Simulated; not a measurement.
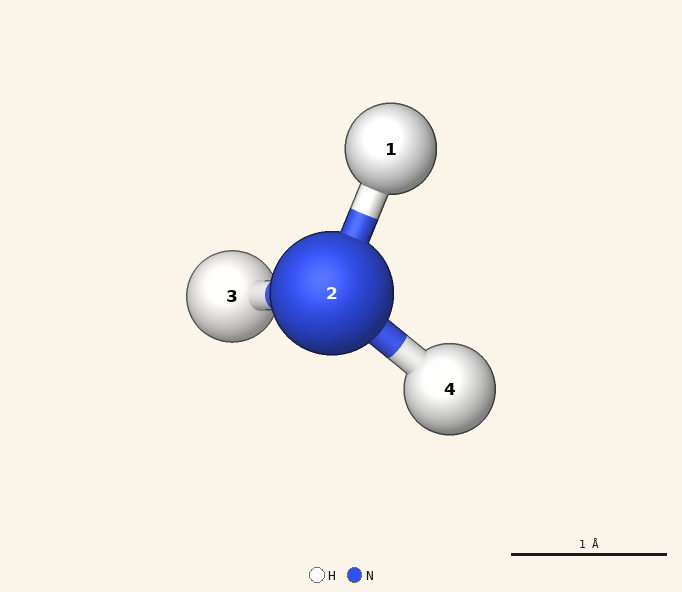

Atoms carry their numbers in the input. Computed geometry: PBE0-D4/def2-TZVP optimisation.

### Describe the coordination of atom 2.

N2 has 3 neighbours (H1 at 1.01, H3 at 1.01, H4 at 1.01 Å); the arrangement is trigonal pyramidal.

The PBE0-D4/def2-TZVP relaxation behind this (4 atoms in its input) took 1.7 s (wall time) on 8 threads of Intel Xeon at 2.5 GHz. The host was shared, so the time is rough. The program was a development build.
